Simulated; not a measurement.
**Molecular dynamics of BSiNH₈ (part 1 of 3)**

System: BSiNH₈.
Method: RKS PBE0-D4/def2-SVP.

It belongs to a series of runs on one base structure; here: dynamics from the highest image of the converged band.

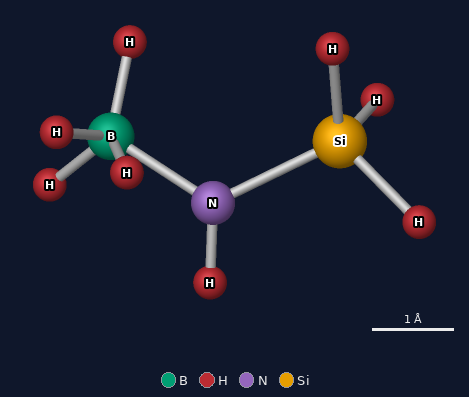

**Figure 1.** The input geometry (ball-and-stick view, seen on its broad side). Bond lengths as drawn: B–H 1.21 to 1.37 Å, B–N 1.59 Å, H–N 1.02 Å, H–Si 1.49 to 1.50 Å and N–Si 1.75 Å.

Input:
```yaml
crystal:
  periodic: [false, false, false]
  atoms:
    - { symbol: B, position_ang: [0.091124, -0.238985, 0.271554] }
    - { symbol: H, position_ang: [-0.960281, 0.308233, 0.940069] }
    - { symbol: H, position_ang: [1.032616, 0.39218, 0.700614] }
    - { symbol: H, position_ang: [-0.224496, -0.12591, -0.890608] }
    - { symbol: "N", position_ang: [0.000742, -1.714167, 0.852147] }
    - { symbol: H, position_ang: [-0.455863, -2.376621, 0.232965] }
    - { symbol: Si, position_ang: [1.23682, -2.317616, 1.93596] }
    - { symbol: H, position_ang: [0.874255, -3.710324, 2.33765] }
    - { symbol: H, position_ang: [2.592742, -2.330478, 1.304917] }
    - { symbol: H, position_ang: [1.278687, -1.436807, 3.139156] }
    - { symbol: H, position_ang: [-0.840846, -0.664506, 1.182577] }
basis:
  gaussian: { orbitals: def2-SVP }
hamiltonian:
  xc: pbe0
  dispersion: d4
md:
  timestep: 0.5
  n_steps: 200
  ensemble: nve
  temperature: 300.0
  initial_velocities: maxwell_boltzmann
  seed: 9829
```

Launch command:
```bash
dft run input.yaml --threads 2 --pin off --max-ram 3072MiB --backend cpu --events-out ev --progress --plain --runs-dir out
```

Output:
```
Engine: dft, aarch64-unknown-linux-gnu
Functional definition: PBE0
  parameter a = 0.25
  parameter kappa = 0.804
  parameter beta = 0.06672455060314922
  exchange = (1 - a)*pbe_x(kappa = kappa, mu = beta*pi^2/3) + a*exact_x
  correlation = pbe_c(beta = beta)
936 factors; integrals over basis functions are off by at most 4.5e-4 eV
mean field evaluation 1: about -10158.4586 eV, gradient 4.4e1 eV
mean field evaluation 2: about -10153.4920 eV, gradient 6.4e1 eV
mean field evaluation 4: about -10162.7108 eV, gradient 1.8e0 eV
mean field evaluation 8: about -10162.7413 eV, gradient 3.3e-2 eV
mean field -10162.74135209 eV, -373.4738561358 hartree, gradient 1.5e-5 eV, S^2 0.000000; 0 other end points of the search recorded, 0 dependent functions left out
the calculation of the forces begins
reference -10162.74138003 eV, -373.4738571625 hartree; 17, 17 occupied and 69, 69 virtual orbitals, 936 factors
md step     0: t =     0.00 fs  T =   300.0 K  F+E_penalty+E_count = -10162.89085969 eV  E_kin = 0.349002 eV  conserved = -10162.54185769 eV  (24 SCF iters)
these checks for a lower state are left out or cut short: starts, cluster_reference, orbital_swaps, neighbouring_geometries, increment
936 factors; integrals over basis functions are off by at most 4.4e-4 eV
mean field evaluation 16: about -10162.7119 eV, gradient 8.5e-1 eV
mean field -10162.73534684 eV, -373.4736354469 hartree, gradient 1.3e-5 eV, S^2 0.000000; 0 other end points of the search recorded, 0 dependent functions left out
the calculation of the forces begins
reference -10162.73537476 eV, -373.4736364730 hartree; 17, 17 occupied and 69, 69 virtual orbitals, 936 factors
md step     1: t =     0.50 fs  T =   295.1 K  F+E_penalty+E_count = -10162.88508439 eV  E_kin = 0.343308 eV  conserved = -10162.54177682 eV  (27 SCF iters, 3 dispersion substeps)
[... from here on the SCF iterations and repeated set-up lines of each step are left out, up to the last step ...]
md step     2: t =     1.00 fs  T =   281.2 K  F+E_penalty+E_count = -10162.86872662 eV  E_kin = 0.327114 eV  conserved = -10162.54161263 eV  (27 SCF iters, 3 dispersion substeps)
md step     3: t =     1.50 fs  T =   260.4 K  F+E_penalty+E_count = -10162.84432726 eV  E_kin = 0.302931 eV  conserved = -10162.54139669 eV  (27 SCF iters, 3 dispersion substeps)
md step     4: t =     2.00 fs  T =   235.6 K  F+E_penalty+E_count = -10162.81520850 eV  E_kin = 0.274044 eV  conserved = -10162.54116490 eV  (27 SCF iters, 3 dispersion substeps)
md step     5: t =     2.50 fs  T =   209.7 K  F+E_penalty+E_count = -10162.78488741 eV  E_kin = 0.243937 eV  conserved = -10162.54095013 eV  (27 SCF iters, 3 dispersion substeps)
md step     6: t =     3.00 fs  T =   185.5 K  F+E_penalty+E_count = -10162.75660484 eV  E_kin = 0.215825 eV  conserved = -10162.54077948 eV  (22 SCF iters, 3 dispersion substeps)
md step     7: t =     3.50 fs  T =   165.3 K  F+E_penalty+E_count = -10162.73296801 eV  E_kin = 0.192295 eV  conserved = -10162.54067307 eV  (22 SCF iters, 3 dispersion substeps)
md step     8: t =     4.00 fs  T =   150.4 K  F+E_penalty+E_count = -10162.71564603 eV  E_kin = 0.175005 eV  conserved = -10162.54064094 eV  (21 SCF iters, 3 dispersion substeps)
md step     9: t =     4.50 fs  T =   141.4 K  F+E_penalty+E_count = -10162.70517593 eV  E_kin = 0.164496 eV  conserved = -10162.54068005 eV  (21 SCF iters, 3 dispersion substeps)
md step    10: t =     5.00 fs  T =   137.7 K  F+E_penalty+E_count = -10162.70096875 eV  E_kin = 0.160193 eV  conserved = -10162.54077592 eV  (22 SCF iters, 3 dispersion substeps)
md step    11: t =     5.50 fs  T =   138.1 K  F+E_penalty+E_count = -10162.70151641 eV  E_kin = 0.160610 eV  conserved = -10162.54090668 eV  (22 SCF iters, 3 dispersion substeps)
md step    12: t =     6.00 fs  T =   140.7 K  F+E_penalty+E_count = -10162.70473703 eV  E_kin = 0.163690 eV  conserved = -10162.54104723 eV  (22 SCF iters, 3 dispersion substeps)
md step    13: t =     6.50 fs  T =   143.7 K  F+E_penalty+E_count = -10162.70838609 eV  E_kin = 0.167212 eV  conserved = -10162.54117403 eV  (22 SCF iters, 3 dispersion substeps)
md step    14: t =     7.00 fs  T =   145.4 K  F+E_penalty+E_count = -10162.71046242 eV  E_kin = 0.169194 eV  conserved = -10162.54126834 eV  (21 SCF iters, 3 dispersion substeps)
md step    15: t =     7.50 fs  T =   144.6 K  F+E_penalty+E_count = -10162.70953382 eV  E_kin = 0.168215 eV  conserved = -10162.54131927 eV  (21 SCF iters, 3 dispersion substeps)
md step    16: t =     8.00 fs  T =   140.6 K  F+E_penalty+E_count = -10162.70490021 eV  E_kin = 0.163576 eV  conserved = -10162.54132455 eV  (21 SCF iters, 3 dispersion substeps)
md step    17: t =     8.50 fs  T =   133.5 K  F+E_penalty+E_count = -10162.69658289 eV  E_kin = 0.155297 eV  conserved = -10162.54128550 eV  (21 SCF iters, 3 dispersion substeps)
md step    18: t =     9.00 fs  T =   123.8 K  F+E_penalty+E_count = -10162.68525072 eV  E_kin = 0.144043 eV  conserved = -10162.54120746 eV  (21 SCF iters, 3 dispersion substeps)
md step    19: t =     9.50 fs  T =   112.7 K  F+E_penalty+E_count = -10162.67215256 eV  E_kin = 0.131055 eV  conserved = -10162.54109709 eV  (21 SCF iters, 3 dispersion substeps)
md step    20: t =    10.00 fs  T =   101.5 K  F+E_penalty+E_count = -10162.65903318 eV  E_kin = 0.118067 eV  conserved = -10162.54096641 eV  (25 SCF iters, 3 dispersion substeps)
md step    21: t =    10.50 fs  T =    92.1 K  F+E_penalty+E_count = -10162.64796446 eV  E_kin = 0.107133 eV  conserved = -10162.54083169 eV  (22 SCF iters, 3 dispersion substeps)
md step    22: t =    11.00 fs  T =    86.3 K  F+E_penalty+E_count = -10162.64108932 eV  E_kin = 0.100377 eV  conserved = -10162.54071239 eV  (22 SCF iters, 3 dispersion substeps)
md step    23: t =    11.50 fs  T =    85.7 K  F+E_penalty+E_count = -10162.64030607 eV  E_kin = 0.099677 eV  conserved = -10162.54062908 eV  (23 SCF iters, 3 dispersion substeps)
md step    24: t =    12.00 fs  T =    91.4 K  F+E_penalty+E_count = -10162.64693717 eV  E_kin = 0.106337 eV  conserved = -10162.54060028 eV  (22 SCF iters, 3 dispersion substeps)
md step    25: t =    12.50 fs  T =   103.8 K  F+E_penalty+E_count = -10162.66143634 eV  E_kin = 0.120798 eV  conserved = -10162.54063832 eV  (22 SCF iters, 3 dispersion substeps)
md step    26: t =    13.00 fs  T =   122.5 K  F+E_penalty+E_count = -10162.68319784 eV  E_kin = 0.142452 eV  conserved = -10162.54074566 eV  (22 SCF iters, 3 dispersion substeps)
md step    27: t =    13.50 fs  T =   145.8 K  F+E_penalty+E_count = -10162.71052646 eV  E_kin = 0.169615 eV  conserved = -10162.54091196 eV  (22 SCF iters, 3 dispersion substeps)
md step    28: t =    14.00 fs  T =   171.7 K  F+E_penalty+E_count = -10162.74080745 eV  E_kin = 0.199694 eV  conserved = -10162.54111302 eV  (22 SCF iters, 3 dispersion substeps)
md step    29: t =    14.50 fs  T =   197.3 K  F+E_penalty+E_count = -10162.77088014 eV  E_kin = 0.229562 eV  conserved = -10162.54131765 eV  (28 SCF iters, 3 dispersion substeps)
md step    30: t =    15.00 fs  T =   220.1 K  F+E_penalty+E_count = -10162.79754954 eV  E_kin = 0.256061 eV  conserved = -10162.54148854 eV  (27 SCF iters, 3 dispersion substeps)
md step    31: t =    15.50 fs  T =   237.7 K  F+E_penalty+E_count = -10162.81815687 eV  E_kin = 0.276563 eV  conserved = -10162.54159339 eV  (28 SCF iters, 3 dispersion substeps)
md step    32: t =    16.00 fs  T =   248.8 K  F+E_penalty+E_count = -10162.83107875 eV  E_kin = 0.289468 eV  conserved = -10162.54161106 eV  (27 SCF iters, 3 dispersion substeps)
md step    33: t =    16.50 fs  T =   253.2 K  F+E_penalty+E_count = -10162.83605458 eV  E_kin = 0.294519 eV  conserved = -10162.54153590 eV  (27 SCF iters, 3 dispersion substeps)
md step    34: t =    17.00 fs  T =   251.8 K  F+E_penalty+E_count = -10162.83427606 eV  E_kin = 0.292898 eV  conserved = -10162.54137844 eV  (27 SCF iters, 3 dispersion substeps)
md step    35: t =    17.50 fs  T =   246.8 K  F+E_penalty+E_count = -10162.82822506 eV  E_kin = 0.287062 eV  conserved = -10162.54116316 eV  (27 SCF iters, 3 dispersion substeps)
md step    36: t =    18.00 fs  T =   241.0 K  F+E_penalty+E_count = -10162.82129412 eV  E_kin = 0.280370 eV  conserved = -10162.54092408 eV  (27 SCF iters, 3 dispersion substeps)
md step    37: t =    18.50 fs  T =   237.7 K  F+E_penalty+E_count = -10162.81726264 eV  E_kin = 0.276565 eV  conserved = -10162.54069810 eV  (27 SCF iters, 3 dispersion substeps)
md step    38: t =    19.00 fs  T =   240.0 K  F+E_penalty+E_count = -10162.81973175 eV  E_kin = 0.279214 eV  conserved = -10162.54051750 eV  (27 SCF iters, 3 dispersion substeps)
md step    39: t =    19.50 fs  T =   250.3 K  F+E_penalty+E_count = -10162.83163120 eV  E_kin = 0.291228 eV  conserved = -10162.54040367 eV  (27 SCF iters, 3 dispersion substeps)
md step    40: t =    20.00 fs  T =   270.4 K  F+E_penalty+E_count = -10162.85489121 eV  E_kin = 0.314527 eV  conserved = -10162.54036464 eV  (25 SCF iters, 3 dispersion substeps)
md step    41: t =    20.50 fs  T =   300.8 K  F+E_penalty+E_count = -10162.89031916 eV  E_kin = 0.349923 eV  conserved = -10162.54039648 eV  (27 SCF iters, 3 dispersion substeps)
md step    42: t =    21.00 fs  T =   341.4 K  F+E_penalty+E_count = -10162.93765368 eV  E_kin = 0.397164 eV  conserved = -10162.54048987 eV  (28 SCF iters, 3 dispersion substeps)
md step    43: t =    21.50 fs  T =   391.2 K  F+E_penalty+E_count = -10162.99570642 eV  E_kin = 0.455069 eV  conserved = -10162.54063738 eV  (27 SCF iters, 3 dispersion substeps)
md step    44: t =    22.00 fs  T =   448.4 K  F+E_penalty+E_count = -10163.06248802 eV  E_kin = 0.521651 eV  conserved = -10162.54083682 eV  (27 SCF iters, 3 dispersion substeps)
md step    45: t =    22.50 fs  T =   510.8 K  F+E_penalty+E_count = -10163.13527146 eV  E_kin = 0.594186 eV  conserved = -10162.54108569 eV  (26 SCF iters, 3 dispersion substeps)
md step    46: t =    23.00 fs  T =   575.3 K  F+E_penalty+E_count = -10163.21066851 eV  E_kin = 0.669302 eV  conserved = -10162.54136648 eV  (26 SCF iters, 3 dispersion substeps)
md step    47: t =    23.50 fs  T =   638.9 K  F+E_penalty+E_count = -10163.28492598 eV  E_kin = 0.743296 eV  conserved = -10162.54162950 eV  (26 SCF iters, 3 dispersion substeps)
md step    48: t =    24.00 fs  T =   698.7 K  F+E_penalty+E_count = -10163.35466793 eV  E_kin = 0.812874 eV  conserved = -10162.54179397 eV  (26 SCF iters, 3 dispersion substeps)
md step    49: t =    24.50 fs  T =   753.2 K  F+E_penalty+E_count = -10163.41805296 eV  E_kin = 0.876263 eV  conserved = -10162.54178979 eV  (26 SCF iters, 3 dispersion substeps)
md step    50: t =    25.00 fs  T =   802.9 K  F+E_penalty+E_count = -10163.47566705 eV  E_kin = 0.934033 eV  conserved = -10162.54163452 eV  (26 SCF iters, 3 dispersion substeps)
md step    51: t =    25.50 fs  T =   849.7 K  F+E_penalty+E_count = -10163.52997677 eV  E_kin = 0.988514 eV  conserved = -10162.54146284 eV  (26 SCF iters, 3 dispersion substeps)
md step    52: t =    26.00 fs  T =   895.8 K  F+E_penalty+E_count = -10163.58358803 eV  E_kin = 1.042134 eV  conserved = -10162.54145380 eV  (26 SCF iters, 3 dispersion substeps)
md step    53: t =    26.50 fs  T =   941.6 K  F+E_penalty+E_count = -10163.63713263 eV  E_kin = 1.095431 eV  conserved = -10162.54170178 eV  (26 SCF iters, 3 dispersion substeps)
md step    54: t =    27.00 fs  T =   984.9 K  F+E_penalty+E_count = -10163.68790089 eV  E_kin = 1.145762 eV  conserved = -10162.54213850 eV  (26 SCF iters, 3 dispersion substeps)
md step    55: t =    27.50 fs  T =  1021.3 K  F+E_penalty+E_count = -10163.73066851 eV  E_kin = 1.188070 eV  conserved = -10162.54259814 eV  (26 SCF iters, 3 dispersion substeps)
md step    56: t =    28.00 fs  T =  1046.1 K  F+E_penalty+E_count = -10163.75993540 eV  E_kin = 1.217001 eV  conserved = -10162.54293453 eV  (25 SCF iters, 3 dispersion substeps)
md step    57: t =    28.50 fs  T =  1056.3 K  F+E_penalty+E_count = -10163.77192037 eV  E_kin = 1.228838 eV  conserved = -10162.54308280 eV  (27 SCF iters, 3 dispersion substeps)
md step    58: t =    29.00 fs  T =  1050.8 K  F+E_penalty+E_count = -10163.76547074 eV  E_kin = 1.222427 eV  conserved = -10162.54304350 eV  (27 SCF iters, 3 dispersion substeps)
md step    59: t =    29.50 fs  T =  1030.8 K  F+E_penalty+E_count = -10163.74203395 eV  E_kin = 1.199179 eV  conserved = -10162.54285511 eV  (24 SCF iters, 3 dispersion substeps)
md step    60: t =    30.00 fs  T =   999.3 K  F+E_penalty+E_count = -10163.70509305 eV  E_kin = 1.162522 eV  conserved = -10162.54257110 eV  (27 SCF iters, 3 dispersion substeps)
md step    61: t =    30.50 fs  T =   960.3 K  F+E_penalty+E_count = -10163.65936811 eV  E_kin = 1.117117 eV  conserved = -10162.54225125 eV  (27 SCF iters, 3 dispersion substeps)
md step    62: t =    31.00 fs  T =   918.0 K  F+E_penalty+E_count = -10163.60992019 eV  E_kin = 1.067966 eV  conserved = -10162.54195457 eV  (27 SCF iters, 3 dispersion substeps)
md step    63: t =    31.50 fs  T =   876.4 K  F+E_penalty+E_count = -10163.56126210 eV  E_kin = 1.019530 eV  conserved = -10162.54173178 eV  (27 SCF iters, 3 dispersion substeps)
md step    64: t =    32.00 fs  T =   838.1 K  F+E_penalty+E_count = -10163.51658600 eV  E_kin = 0.974965 eV  conserved = -10162.54162085 eV  (27 SCF iters, 3 dispersion substeps)
md step    65: t =    32.50 fs  T =   804.2 K  F+E_penalty+E_count = -10163.47719693 eV  E_kin = 0.935557 eV  conserved = -10162.54164002 eV  (27 SCF iters, 3 dispersion substeps)
md step    66: t =    33.00 fs  T =   774.1 K  F+E_penalty+E_count = -10163.44227303 eV  E_kin = 0.900495 eV  conserved = -10162.54177755 eV  (27 SCF iters, 3 dispersion substeps)
md step    67: t =    33.50 fs  T =   745.4 K  F+E_penalty+E_count = -10163.40911805 eV  E_kin = 0.867138 eV  conserved = -10162.54197987 eV  (27 SCF iters, 3 dispersion substeps)
md step    68: t =    34.00 fs  T =   715.1 K  F+E_penalty+E_count = -10163.37408678 eV  E_kin = 0.831943 eV  conserved = -10162.54214351 eV  (27 SCF iters, 3 dispersion substeps)
md step    69: t =    34.50 fs  T =   680.9 K  F+E_penalty+E_count = -10163.33427781 eV  E_kin = 0.792149 eV  conserved = -10162.54212929 eV  (26 SCF iters, 3 dispersion substeps)
md step    70: t =    35.00 fs  T =   642.9 K  F+E_penalty+E_count = -10163.28971310 eV  E_kin = 0.747889 eV  conserved = -10162.54182430 eV  (27 SCF iters, 3 dispersion substeps)
md step    71: t =    35.50 fs  T =   604.9 K  F+E_penalty+E_count = -10163.24499739 eV  E_kin = 0.703745 eV  conserved = -10162.54125232 eV  (27 SCF iters, 3 dispersion substeps)
md step    72: t =    36.00 fs  T =   574.3 K  F+E_penalty+E_count = -10163.20881268 eV  E_kin = 0.668158 eV  conserved = -10162.54065427 eV  (27 SCF iters, 3 dispersion substeps)
md step    73: t =    36.50 fs  T =   558.6 K  F+E_penalty+E_count = -10163.19018569 eV  E_kin = 0.649786 eV  conserved = -10162.54039976 eV  (27 SCF iters, 3 dispersion substeps)
md step    74: t =    37.00 fs  T =   560.7 K  F+E_penalty+E_count = -10163.19296922 eV  E_kin = 0.652256 eV  conserved = -10162.54071278 eV  (27 SCF iters, 3 dispersion substeps)
md step    75: t =    37.50 fs  T =   576.9 K  F+E_penalty+E_count = -10163.21254344 eV  E_kin = 0.671092 eV  conserved = -10162.54145170 eV  (27 SCF iters, 3 dispersion substeps)
md step    76: t =    38.00 fs  T =   598.0 K  F+E_penalty+E_count = -10163.23787139 eV  E_kin = 0.695675 eV  conserved = -10162.54219629 eV  (27 SCF iters, 3 dispersion substeps)
md step    77: t =    38.50 fs  T =   614.7 K  F+E_penalty+E_count = -10163.25767427 eV  E_kin = 0.715112 eV  conserved = -10162.54256231 eV  (25 SCF iters, 3 dispersion substeps)
md step    78: t =    39.00 fs  T =   622.2 K  F+E_penalty+E_count = -10163.26624355 eV  E_kin = 0.723815 eV  conserved = -10162.54242825 eV  (27 SCF iters, 3 dispersion substeps)
md step    79: t =    39.50 fs  T =   621.9 K  F+E_penalty+E_count = -10163.26543043 eV  E_kin = 0.723487 eV  conserved = -10162.54194386 eV  (27 SCF iters, 3 dispersion substeps)
md step    80: t =    40.00 fs  T =   619.9 K  F+E_penalty+E_count = -10163.26252962 eV  E_kin = 0.721137 eV  conserved = -10162.54139290 eV  (24 SCF iters, 3 dispersion substeps)
md step    81: t =    40.50 fs  T =   623.2 K  F+E_penalty+E_count = -10163.26602615 eV  E_kin = 0.724993 eV  conserved = -10162.54103297 eV  (24 SCF iters, 3 dispersion substeps)
md step    82: t =    41.00 fs  T =   636.6 K  F+E_penalty+E_count = -10163.28162376 eV  E_kin = 0.740634 eV  conserved = -10162.54098956 eV  (24 SCF iters, 3 dispersion substeps)
md step    83: t =    41.50 fs  T =   661.0 K  F+E_penalty+E_count = -10163.31020500 eV  E_kin = 0.768969 eV  conserved = -10162.54123614 eV  (24 SCF iters, 3 dispersion substeps)
md step    84: t =    42.00 fs  T =   693.2 K  F+E_penalty+E_count = -10163.34806844 eV  E_kin = 0.806416 eV  conserved = -10162.54165285 eV  (24 SCF iters, 3 dispersion substeps)
md step    85: t =    42.50 fs  T =   727.7 K  F+E_penalty+E_count = -10163.38863233 eV  E_kin = 0.846525 eV  conserved = -10162.54210764 eV  (24 SCF iters, 3 dispersion substeps)
md step    86: t =    43.00 fs  T =   758.1 K  F+E_penalty+E_count = -10163.42443028 eV  E_kin = 0.881928 eV  conserved = -10162.54250213 eV  (24 SCF iters, 3 dispersion substeps)
```

The PBE0-D4/def2-SVP dynamics run behind this (11 atoms in its input) took 6.1 min (wall time) on 2 threads of Arm Neoverse V1, with a peak memory of 0.16 GiB. The host was shared with other jobs. The program was a development build.
